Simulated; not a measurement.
# 1T-FeBrI bilayer (AA) in a perpendicular field

What dipole does a perpendicular field induce in the 1T-FeBrI bilayer (AA)? A positive field points along +c.

Method: plane-wave DFT, PBE-D3(BJ), built-in PAW, in the first sound run; inputs show where later runs differ.

## 1. The structure

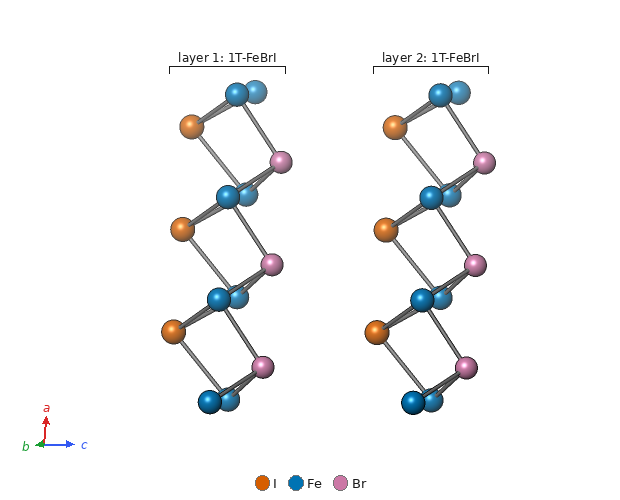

The cell as given, from the side, with the c axis across the page (iodine orange, iron blue, bromine pink). 3×1×1 cells are drawn. Some periodic images of atoms are drawn too.

The cell holds 6 atoms: 2 I, 2 Fe and 2 Br. Its edges and angles: a = 3.576 Å, b = 3.576 Å, c = 49.644 Å, α = 90.0°, β = 90.0°, γ = 120.0°. Regions: layer 1: 1T-FeBrI, 3 atoms (1 I, 1 Fe and 1 Br); layer 2: 1T-FeBrI, 3 atoms (1 I, 1 Fe and 1 Br). Vacuum lies along c.

## 2. Relaxation

The starting cell is a guess, so the in-plane lattice and the atoms are relaxed first, with the slab cut off from its images along the normal.

input.yaml reads:

```yaml
crystal:
  lattice:
    - [3.575914, 0.0, 0.0]
    - [-1.787957, 3.0968323657, 0.0]
    - [0.0, 0.0, 49.643581536]
  atoms:
    - { symbol: I, position: [0.6666666667, 0.3333333333, 0.4058933577] }
    - { symbol: Fe, position: [0.0, 0.0, 0.4398071078], spin: 4.0 }
    - { symbol: Br, position: [0.3333333333, 0.6666666667, 0.4672666647] }
    - { symbol: I, position: [0.6666666667, 0.3333333333, 0.5327333353] }
    - { symbol: Fe, position: [0.0, 0.0, 0.5666470854], spin: -4.0 }
    - { symbol: Br, position: [0.3333333333, 0.6666666667, 0.5941066423] }
  periodic: [true, true, false]
magnetization:
  spin_polarized: true
kpoints:
  mp_grid: { grid: [12, 12, 1] }
hamiltonian:
  xc: pbe
  dispersion: d3bj
scf:
  occupations: { method: fermi_dirac, width: 0.05 }
  convergence: { dr2_threshold: 1.0e-09 }
relax:
  f_tol: 0.004
  max_steps: 90
  cell: {}
output:
  write_potential: true
  write_density: true
  volumetric_format: npy
```

Run with:

```console
dft run input.yaml --threads 4 --pin off --max-ram 12288MiB --backend cpu --events-out ev --progress --plain --runs-dir out
```

Numbers of over 12 decimals in the logs are rounded to 6 here.

Log:

```text
Warning: relax.cell: scf.convergence.dr2_threshold = 1e-9 eV is looser than the 1.60353141746e-10 eV advised for a relaxation that steers and ends on the stress (1e-10 eV for each atom of the cell: 6, times the square of relax.cell.stress_2d_tol = 0.05 N/m over 19.3 Å (the atoms' height at the walk's start and 5 Å past either face), 2.585e-2 GPa, over a crystal's default 0.05). What an SCF threshold leaves in a stress goes as its square root, and in the free energy as the threshold itself, and one threshold admits the most on a small cell: [figures from the program's tests cut] Set scf.convergence.dr2_threshold to 1.60353141746e-10 eV or tighter. [rest of the remark cut]
Engine: dft, aarch64-unknown-linux-gnu
Pseudopotentials: kind: paw
Pseudopotential: I, paw, valence charge 17, recommended cutoff 420 eV (normal), I.paw
Pseudopotential: Fe, paw, valence charge 16, recommended cutoff 420 eV (normal), Fe.paw
Pseudopotential: Br, paw, valence charge 7, recommended cutoff 420 eV (normal), Br.paw
Functional definition: PBE
  parameter kappa = 0.804
  parameter beta = 0.066725
  exchange = pbe_x(kappa = kappa, mu = beta*pi^2/3)
  correlation = pbe_c(beta = beta)
Crystal: 6 atoms, lattice volume = 549.753 Å³
Basis set: ecut = 420 eV, 10575 PW (Γ), exchange–correlation on 48×48×720 points (8 copies of the dense FFT grid, shifted against one another)
Bands: 53, of which v1, the nominal top of the filled ones, is band 40 counted from 1 (39 counted from 0)
Symmetry: 6 space group operations
Space group: P3m1 (ITA 156), of the structure as read, at distance tolerance 8.2e-5 Å
Magnetic group: BNS 156.49 (UNI 1279), of the structure as read, at distance tolerance 8.2e-5 Å
k-points: 19 of 144 (time reversal used)
Non-local potential: I, projectors of the file, l = 0: 2, l = 1: 2, l = 2: 2, l = 3: 2
Non-local potential: Fe, projectors of the file, l = 0: 3, l = 1: 2, l = 2: 3, l = 3: 1
Non-local potential: Br, projectors of the file, l = 0: 2, l = 1: 2, l = 2: 2
PAW form: soft (Blöchl's): semilocal exchange-correlation on the pseudo side does not see the compensation charge
PAW one-centre angular grid: I, 590 points (default); XC on 64 Gauss nodes
PAW one-centre angular grid: Fe, 590 points (default); XC on 64 Gauss nodes
PAW one-centre angular grid: Br, 110 points (default); XC on 64 Gauss nodes
Initial density: superposition of atomic densities (neutral atoms: chi_scale 0, normalization atom)
Starting moments: Σ|m| = 8 μB on 2 of 6 sites
Starting magnetic order: compensated ferrimagnet; no operation exchanges its spin sublattices
Initial wavefunctions: pseudopotential atomic-orbital guess
Functional: x = pbe(κ = 0.804, μ = 0.219515), c = pbe(β = 0.066725)
iter 1 solved again at ethr=8.68e-4 eV; its pass at ethr=3.10e-3 eV (dr2=6.94e-1 eV) is discarded
SCF iter   1: F=—  HF=-29553.850364 eV  |F-HF|=—  |Δ(HF+E_count)|=         —  Δρ=6.77e-3 (↑6.77e-3 ↓6.77e-3)  dr2=6.99e-1  dr2_m=9.73e-2  M=0.001 μB ∫|m|=7.979 μB  β_m=0.30  ethr=8.68e-4  ⟨swp⟩=4.2  Hψ=17786  notcnv=0  defer=10
Mixer restart at iter 1: flushing history
preconditioner: auto → LDOS  [metal: Δε(μ)=0.027 eV  Ē_g=9.982 eV  σ=0.050 eV  W_gap=0.13  n_scr=30 (ndim 8)  ℏωp=10.5 eV  f_vac=0.734  D(μ)=3.19/eV (n_scr^D=16)]
spin=Collinear: LDOS preconditioning applied to the charge; magnetization (m = ρ↑ − ρ↓) channel mixes plain (no charge-response kernel on spin).
SCF iter   2: F=—  HF=-29554.510657 eV  |F-HF|=—  |Δ(HF+E_count)|=   6.60e-1  Δρ=4.72e-3 (↑4.72e-3 ↓4.70e-3)  dr2=1.44e-1  dr2_m=6.15e-2  M=-0.010 μB ∫|m|=7.977 μB  β_m=0.41  ethr=8.68e-4  ⟨swp⟩=5.2  Hψ=5179  notcnv=0  defer=86
SCF iter   3: F=—  HF=-29555.164565 eV  |F-HF|=—  |Δ(HF+E_count)|=         —  Δρ=5.06e-3 (↑5.06e-3 ↓4.99e-3)  dr2=6.45e-2  dr2_m=1.04e-1  M=-0.015 μB ∫|m|=7.784 μB  β_m=0.41  ethr=1.80e-4  ⟨swp⟩=4.4  Hψ=4850  notcnv=0  defer=187
SCF iter   4: F=—  HF=-29555.267524 eV  |F-HF|=—  |Δ(HF+E_count)|=         —  Δρ=3.78e-3 (↑3.78e-3 ↓3.71e-3)  dr2=1.75e-2  dr2_m=6.14e-2  M=-0.019 μB ∫|m|=7.766 μB  β_m=0.41  ethr=8.06e-5  ⟨swp⟩=3.1  Hψ=3241  notcnv=0  defer=200
SCF iter   5: F=—  HF=-29555.330682 eV  |F-HF|=—  |Δ(HF+E_count)|=   6.32e-2  Δρ=2.68e-3 (↑2.68e-3 ↓2.64e-3)  dr2=9.03e-3  dr2_m=3.12e-2  M=-0.020 μB ∫|m|=7.756 μB  β_m=0.70  ethr=2.18e-5  ⟨swp⟩=2.8  Hψ=3198  notcnv=0  defer=200
SCF iter   6: F=—  HF=-29555.376018 eV  |F-HF|=—  |Δ(HF+E_count)|=   4.53e-2  Δρ=3.86e-4 (↑3.86e-4 ↓3.77e-4)  dr2=7.55e-4  dr2_m=4.73e-4  M=-0.024 μB ∫|m|=7.729 μB  β_m=0.73  ethr=1.13e-5  ⟨swp⟩=3.0  Hψ=4232  notcnv=0  defer=205
SCF iter   7: F=—  HF=-29555.376839 eV  |F-HF|=—  |Δ(HF+E_count)|=   8.20e-4  Δρ=2.63e-4 (↑2.39e-4 ↓2.63e-4)  dr2=3.76e-4  dr2_m=1.52e-4  M=-0.025 μB ∫|m|=7.729 μB  β_m=0.87  ethr=9.44e-7  ⟨swp⟩=3.1  Hψ=4291  notcnv=0  defer=210
SCF iter   8: F=—  HF=-29555.377237 eV  |F-HF|=—  |Δ(HF+E_count)|=   3.99e-4  Δρ=1.64e-4 (↑1.64e-4 ↓1.58e-4)  dr2=3.71e-4  dr2_m=5.88e-5  M=-0.024 μB ∫|m|=7.731 μB  β_m=0.84  ethr=4.71e-7  ⟨swp⟩=2.9  Hψ=4195  notcnv=0  defer=210
SCF iter   9: F=—  HF=-29555.377312 eV  |F-HF|=—  |Δ(HF+E_count)|=   7.45e-5  Δρ=8.04e-5 (↑6.51e-5 ↓8.04e-5)  dr2=7.44e-5  dr2_m=1.05e-5  M=-0.024 μB ∫|m|=7.731 μB  β_m=0.84  ethr=4.64e-7  ⟨swp⟩=2.9  Hψ=3985  notcnv=0  defer=210
SCF iter  10: F=—  HF=-29555.377332 eV  |F-HF|=—  |Δ(HF+E_count)|=   1.96e-5  Δρ=4.82e-5 (↑3.42e-5 ↓4.82e-5)  dr2=2.81e-5  dr2_m=2.05e-6  M=-0.025 μB ∫|m|=7.730 μB  β_m=0.74  ethr=9.30e-8  ⟨swp⟩=2.9  Hψ=4210  notcnv=0  defer=210
SCF iter  11: F=—  HF=-29555.377332 eV  |F-HF|=—  |Δ(HF+E_count)|=   8.52e-7  Δρ=1.10e-5 (↑1.10e-5 ↓9.98e-6)  dr2=1.05e-6  dr2_m=3.77e-7  M=-0.025 μB ∫|m|=7.730 μB  β_m=0.73  ethr=3.51e-8  ⟨swp⟩=3.0  Hψ=3939  notcnv=0  defer=210
SCF iter  12: F=—  HF=-29555.377334 eV  |F-HF|=—  |Δ(HF+E_count)|=   2.09e-6  Δρ=4.13e-6 (↑3.09e-6 ↓4.13e-6)  dr2=1.16e-7  dr2_m=4.35e-8  M=-0.025 μB ∫|m|=7.729 μB  β_m=0.85  ethr=1.32e-9  ⟨swp⟩=3.3  Hψ=4202  notcnv=0  defer=210
SCF iter  13: F=—  HF=-29555.377335 eV  |F-HF|=—  |Δ(HF+E_count)|=   1.98e-7  Δρ=1.96e-6 (↑1.77e-6 ↓1.96e-6)  dr2=1.89e-8  dr2_m=9.74e-9  M=-0.025 μB ∫|m|=7.729 μB  β_m=0.92  ethr=1.46e-10  ⟨swp⟩=3.0  Hψ=4064  notcnv=0  defer=210
SCF iter  14: F=—  HF=-29555.377335 eV  |F-HF|=—  |Δ(HF+E_count)|=   3.24e-8  Δρ=1.11e-6 (↑1.11e-6 ↓1.03e-6)  dr2=2.45e-8  dr2_m=2.79e-9  M=-0.025 μB ∫|m|=7.729 μB  β_m=0.89  ethr=2.37e-11  ⟨swp⟩=3.0  Hψ=4371  notcnv=0  defer=210
[...]
iter 6 met the thresholds in force, and the SCF goes on: an eigenvalue changes by 0.68 meV, over its tolerance of 0.05 meV (output.eigenvalues, Limitations)
SCF iter   6: F=-29556.313750 eV  HF=-29556.313750 eV  |F-HF|=7.28e-10  |Δ(HF+E_count)|=   1.04e-7  Δρ=5.86e-8 (↑5.86e-8 ↓4.65e-8)  dr2=1.87e-10  dr2_m=9.92e-12  M=-0.040 μB ∫|m|=8.005 μB  β_m=0.66  ethr=1.00e-12  ⟨swp⟩=26.2  Hψ=16080  notcnv=0
iter 7 met the thresholds in force, and the SCF goes on: an eigenvalue changes by 3.49 meV, over its tolerance of 0.05 meV (output.eigenvalues, Limitations)
SCF iter   7: F=-29556.313750 eV  HF=-29556.313750 eV  |F-HF|=2.27e-9  |Δ(HF+E_count)|=   1.60e-9  Δρ=3.13e-8 (↑3.13e-8 ↓2.85e-8)  dr2=4.63e-11  dr2_m=2.59e-12  M=-0.040 μB ∫|m|=8.005 μB  β_m=1.00  ethr=1.00e-12  ⟨swp⟩=8.6  Hψ=10134  notcnv=0
Mixer restart at iter 7: flushing history
iter 8 met the thresholds in force, and the SCF goes on: an eigenvalue changes by 0.10 meV, over its tolerance of 0.05 meV (output.eigenvalues, Limitations)
SCF iter   8: F=-29556.313750 eV  HF=-29556.313750 eV  |F-HF|=3.13e-10  |Δ(HF+E_count)|=   1.90e-9  Δρ=5.65e-8 (↑4.22e-8 ↓5.65e-8)  dr2=1.64e-10  dr2_m=6.24e-12  M=-0.040 μB ∫|m|=8.005 μB  β_m=1.00  ethr=1.00e-12  ⟨swp⟩=8.5  Hψ=9936  notcnv=0  κ⁻¹=1.0e0(r=1)
iter 9 met the thresholds in force, and the SCF goes on: an eigenvalue changes by 0.21 meV, over its tolerance of 0.06 meV (output.eigenvalues, Limitations)
SCF iter   9: F=-29556.313750 eV  HF=-29556.313750 eV  |F-HF|=6.40e-10  |Δ(HF+E_count)|=  1.53e-10  Δρ=1.00e-7 (↑1.00e-7 ↓9.62e-8)  dr2=6.96e-10  dr2_m=2.78e-11  M=-0.040 μB ∫|m|=8.005 μB  β_m=1.00  ethr=1.00e-12  ⟨swp⟩=5.8  Hψ=8979  notcnv=0  κ⁻¹=1.0e-1(r=2)
SCF iter  10: F=-29556.313750 eV  HF=-29556.313750 eV  |F-HF|=7.28e-12  |Δ(HF+E_count)|=  1.67e-10  Δρ=6.57e-8 (↑6.57e-8 ↓6.43e-8)  dr2=3.08e-10  dr2_m=1.19e-11  M=-0.040 μB ∫|m|=8.005 μB  ethr=1.00e-12  ⟨swp⟩=5.4  Hψ=8077  notcnv=0
WARN: dispersion: an atom stands within reach of a switch of its C6 between two reference coordination numbers of its element: through that C6 alone, e_disp changes by 0.025 eV or more while the distances to its neighbours run over a stretch of 0.05 Å that contains this geometry (sites counted from 0 in the run's list of atoms or, in a supercell that it derives, in that cell's: here a list of 6) — site 1 (Fe): coordination number 5.300 (about 5.06 to 5.54 with every neighbour 0.05 Å farther or nearer), switch near 5.393 between the references 1.648 (weight 1.00) and 9.138 (weight 0.00), e_disp changing by some 0.14 eV; [rest of the remark cut]
SCF 18 converged in 10 iterations: F = -29556.313750 eV  dr2 = 3.08e-10
relax step  18: F+E_penalty+E_count = -29556.31375026 eV  Δ(F+E_penalty+E_count) = -6.279e-5 eV  max|allowed force component| = 2.242e-3 eV/Å  Δτ_max = 0.0000 Å  P = +0.015 N/m  Ω = 629.781 Å³  fix = [c, alpha, beta]  reactions: c +0.000 N/m  stress off target by 1.47e-2 N/m on what of the cell is left free  SCF on the basis re-selected at this cell (its energy is not comparable with the rows above)  (10 SCF iters)
basis re-selected at this cell: Δ(F+E_penalty+E_count) = -6.279e-5 eV, ΔP = -0.001 N/m vs the last step (what re-selecting the basis moved, of the pressure what is left beyond the Pulay correction that the steps carried, after the strain that the cell walked since its last selection, with what the two solves' SCF thresholds leave and, on support functions, any second-order correction that the steps lacked; it is no m [...]
WARN: The output density's exchange-correlation potential varies sharply where the density is thin. Do not read a vacuum level from v_tot or v_xc, or from such a field of the output density. On a cell that repeats whose density bears no net charge and no dipole along the vacuum's axis use v_es (v_loc + v_h of the components); under efield.dipole_correction with no amplitude use v_es + v_field, which holds any externa [...]
dispersion: the relaxed geometry stands within reach of a switch of an atom's C6, across which e_disp changes (each atom's share, over what another start of this relaxation can change, by strains that relax.cell.fix and crystal.periodic leave, which move a neighbour at the mean distance by 0.05 Å at the most, and each atom moved with its periodic images by 0.025 Å at the most, and none along a coordinate that relax.c [...]
SCF converged after 10 iterations
an eigenvalue changed by more than its tolerance at an iteration that met the thresholds in force, so the SCF went on 4 times, its first undamped step at iteration 7: the last check found none over its tolerance
Magnetization: -0.0396 μB (39.9802 up, 40.0198 down)
Absolute magnetization: 8.0047 μB (∫|ρ↑−ρ↓|, with the PAW one-centre terms)
Spin contamination: 3.8961 ħ² per cell (⟨S²⟩ above its minimum at these occupations)
Per-site moments (μB) at R_I (Å): [(0.175571, 1.145771), (3.409780, 1.087762), (0.135460, 1.087762), (-0.179810, 1.144818), (-3.431131, 1.088479), (-0.145619, 1.088479)]
Free energy (F): -29556.313750 eV
Harris-Foulkes:  -29556.313750 eV  (|F-HF|=7.28e-12)
Internal energy: -29556.270427 eV  (E = F + TS)
E sigma→0 (E₀):  -29556.292089 eV
Entropy (-TS):   -0.043323 eV (-7.221 meV/atom)
Fermi energy:    -4.991736 eV
--- Per-component energies (eV) ---
  E_band       = -2521.507334
  E_kinetic    = 1327.041326
  E_local      = -397689.575111  (includes V_loc(G=0)·N_el)
  E_nonlocal   = 420.092967
  E_hartree    = 197824.133964
  E_xc         = -1012.459501
  E_vxc        = -756.701454  (∫ρ·V_xc dr)
  E_paw        = -16869.715828  (= ΣΔE_a)
  E_vpaw       = -1470.633754  (= ΣTr[D̂ρ^β])
  E_aug_tail   = 0.001694  (compensation charges beyond the density's cutoff)
  E_ewald      = 186445.959266
  E_disp       = -1.749203  (pairwise vdW)
  E_smearing   = -0.043323  (= −TS)
  E_closure    = -0.000000  (closes the sum)
  Σ components = -29556.313750   (vs F -29556.313750, Δ=0.00e0)
--- Forces (eV/Å), atoms counted from 1 ---
  atom   1  I     -0.00000000     0.00000000     0.00041913
  atom   2  Fe     0.00000000     0.00000000    -0.00200832
  atom   3  Br     0.00000000     0.00000000     0.00204440
  atom   4  I      0.00000000     0.00000000     0.00177887
  atom   5  Fe     0.00000000     0.00000000    -0.00224235
  atom   6  Br     0.00000000     0.00000000     0.00000831
  max |Σ_I F_I| component: 3.21e-8 eV/Å
--- 2D stress c σ (N/m, compression-positive) ---
        0.014731       0.000000       0.000000
        0.000000       0.014731       0.000000
        0.000000       0.000000       0.000000
  P = ½ c Tr σ = 0.0147 N/m
--- Band table (eV; the first three rows and the last of 38) ---
  k-point 0 ↑: bands = [... 36 lower, -6.1485, -5.3184, -5.3184, -5.2834, -5.2834, -4.6986, -3.4115, -3.4115, ... 9 higher]
  k-point 1 ↑: bands = [... 36 lower, -6.2932, -5.6459, -5.3766, -5.2365, -5.1752, -4.6201, -3.5951, -3.4538, ... 9 higher]
  k-point 2 ↑: bands = [... 36 lower, -6.5793, -6.2246, -5.5035, -5.2340, -4.9944, -4.5060, -3.8342, -3.5401, ... 9 higher]
  k-point 18 ↓: bands = [... 36 lower, -7.4936, -6.4595, -6.0407, -4.8581, -4.7856, -4.6381, -3.9251, -3.6070, ... 9 higher]
  the weakly bound empty levels are not read free of the cell's end (no_gap_told)
--- Relaxed structure (16 steps of the walk, 12 accepted, 2 SCFs on fresh bases) ---
  F+E_penalty+E_count = -29556.31375026 eV   max|allowed force component| = 2.242e-3 eV/Å   (the final SCF, on the basis selected at the relaxed cell)
  cell:  # Å, volume = 629.7809 Å³
    - [3.827347, 0, 0]
    - [-1.913674, 3.314580, 0]
    - [0, 0, 49.643581536]
  atoms:
    - { symbol: I, position: [0.666667, 0.333333, 0.404492] }
    - { symbol: Fe, position: [0, 0, 0.438393] }
    - { symbol: Br, position: [0.333333, 0.666667, 0.467381] }
    - { symbol: I, position: [0.666667, 0.333333, 0.533163] }
    - { symbol: Fe, position: [0, 0, 0.566987] }
    - { symbol: Br, position: [0.333333, 0.666667, 0.596039] }
```

Run time: 14 min. Hardware: 4 threads of Arm Neoverse V1, shared host; peak memory 1.8 GiB; 56 min of CPU time.

Relaxation path:

```
step  energy less that of the first step (eV)  largest force component (eV/Å)  volume (Å³)
   1                                   0.0000                          1.2508       549.75
   2                                  -0.7756                          1.3990       596.01
   3                                  -0.3971                          1.4562       629.01
   4                                  -0.7615                          0.9716       624.03
   5                                  -0.8003                          0.6513       597.74
   6                                  -0.8922                          0.4497       622.72
   7                                  -0.9067                          0.3570       634.05
   8                                  -0.9159                          0.2578       635.61
   9                                  -0.9271                          0.0937       631.86
  10                                  -0.9242                          0.4125       625.87
  11                                  -0.9287                          0.0711       629.81
  12                                  -0.9281                          0.1847       627.50
  13                                  -0.9294                          0.0193       628.63
  14                                  -0.9295                          0.0113       628.48
  15                                  -0.9295                          0.0022       628.38
 16*                                  -0.9363                          0.0030       628.38
  17                                  -0.9364                          0.0022       629.78
 18*                                  -0.9364                          0.0022       629.78
```

Relaxation steps marked * repeat the geometry before them on a plane-wave basis chosen anew for their cell, so energy and pressure can jump there. Relaxation steps 3, 4, 10, 12 were tried and not accepted.

The run keeps the 6 symmetry operations that it works with, so distortions that break them were not tested.

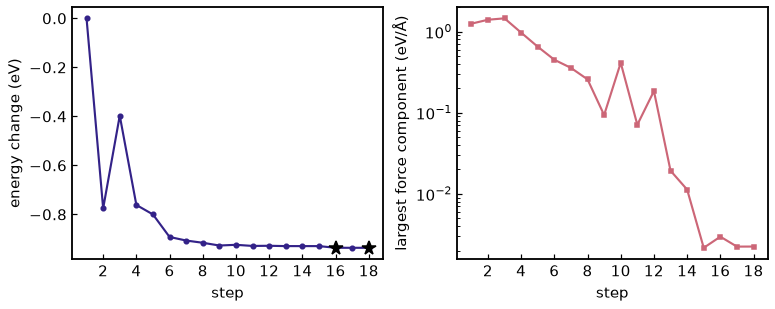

Energy and largest force along the relaxation. Stars mark steps on a basis chosen anew.

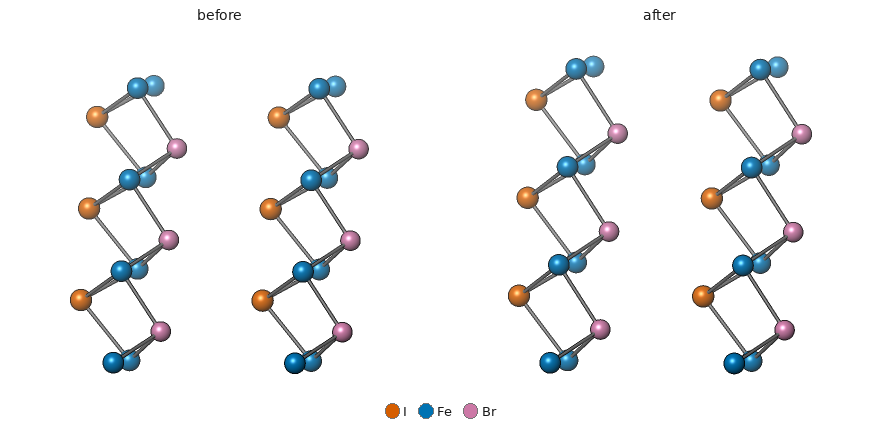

Before and after, at one scale.

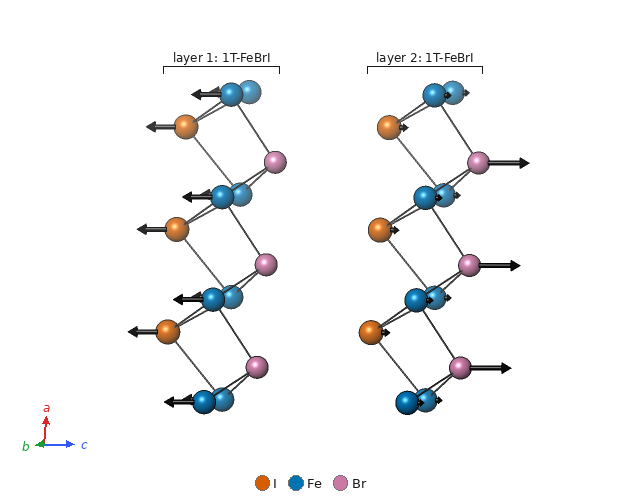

Displacements in the relaxation, exaggerated, measured against the changing cell; the longest in the cell stands for 0.10 Å. 3×1×1 cells are drawn. Some periodic images of atoms are drawn too.

```
cell as run  before  after  change
      a (Å)   3.576  3.827  +7.0 %
      b (Å)   3.576  3.827  +7.0 %
```

The atoms that moved most (Å, along periodic axes as changes of fractional coordinates times the final cell, across vacuum about the mean position):

```
atom     dx     dy      dz  length
 Br6  0.000  0.000   0.096   0.096
 Fe2  0.000  0.000  -0.070   0.070
  I1  0.000  0.000  -0.070   0.070
  I4  0.000  0.000   0.021   0.021
 Fe5  0.000  0.000   0.017   0.017
 Br3  0.000  0.000   0.006   0.006
```

Final coordinates:

```cif
data_structure
_symmetry_space_group_name_H-M 'P 1'
_symmetry_Int_Tables_number 1
_cell_length_a 3.8273
_cell_length_b 3.8273
_cell_length_c 49.6436
_cell_angle_alpha 90.000
_cell_angle_beta 90.000
_cell_angle_gamma 120.000
_cell_volume 629.78
loop_
_atom_site_label
_atom_site_type_symbol
_atom_site_fract_x
_atom_site_fract_y
_atom_site_fract_z
_atom_site_occupancy
I1 I 0.66667 0.33333 0.40449 1
Fe2 Fe 0.00000 0.00000 0.43839 1
Br3 Br 0.33333 0.66667 0.46738 1
I4 I 0.66667 0.33333 0.53316 1
Fe5 Fe 0.00000 0.00000 0.56699 1
Br6 Br 0.33333 0.66667 0.59604 1
```

Numbers from this step:

| Property | Result |
| --- | --- |
| energy at zero smearing | -29556.2921 eV |
| total moment | -0.03961 μB |
| site moments | 0.1756, 3.410, 0.1355, -0.1798, -3.431, -0.1456 μB |

Site moment by atom:

```
atom  site moment (μB)
  I1              0.18
 Fe2              3.41
 Br3              0.14
  I4             -0.18
 Fe5             -3.43
 Br6             -0.15
```

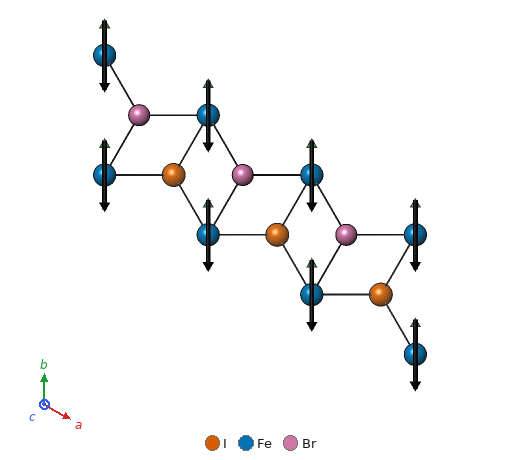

Site moment as arrows, the longest 3.43 μB. Up and down stand for the sign. Arrows give size and sign along the axis of quantisation, drawn up and down the page. The two directions have two colours. 3×1×1 cells are drawn. Some periodic images of atoms are drawn too.

The lattice constant a goes from 3.576 to 3.827 Å.

(Part 1 of 4 ends here.)

[Logs are printed without paths, hosts, clocks, repeated set-up lines and the standing remarks that a program may print on its own settings, such as how far it seeks lower states.]

[Hosts, paths, dates, database ids (printed as entryN), source tags and the programs' standing remarks are cut or masked in the printed files.]

[Maps of the electrostatic potential energy from the program leave out the sawtooth potential of an applied field or a dipole correction, so their vacuum need not be flat; planar profiles and work functions include it.]
